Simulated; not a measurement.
Here is a crystal structure:

```cif
data_structure
_symmetry_space_group_name_H-M 'P 1'
_symmetry_Int_Tables_number 1
_cell_length_a 4.0374
_cell_length_b 4.0374
_cell_length_c 4.0372
_cell_angle_alpha 90.000
_cell_angle_beta 90.000
_cell_angle_gamma 91.146
_cell_volume 65.80
loop_
_atom_site_label
_atom_site_type_symbol
_atom_site_fract_x
_atom_site_fract_y
_atom_site_fract_z
_atom_site_occupancy
Th1 Th 0.00000 0.00000 0.00000 1
Th2 Th 0.50000 0.50000 0.50000 1
```

Interpret the file: composition, symmetry and coordination.

Answer. The element is thorium. Strictly the space group is Fmmm (No. 69, within 0.01 Å). It is a distorted form of a body-centred cubic structure, space group Im-3m (No. 229) within 0.25 Å: body-centred cubic (W type). The cell holds two atoms. Th bonds to eight Th in a cubic arrangement at 3.47 to 3.52 Å. The bonds build a three-dimensional framework.

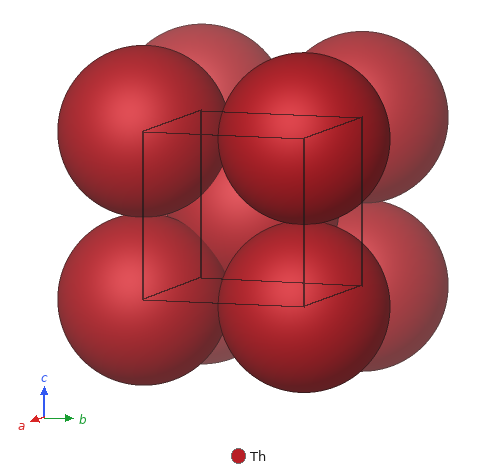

Structure drawing (space-filling), viewed slightly off an axis. The lines enclose the drawn cell (a repeat of the simulation cell); boundary atoms appear with their images.

The starting point was a structure listed in the Materials Project. The cell was then strained or its atoms displaced on purpose. It was the input of a calculation with the program.

Timing: a run of the calculation behind this took 1.8 min of wall time on one thread (processor not recorded). The program was a development build.
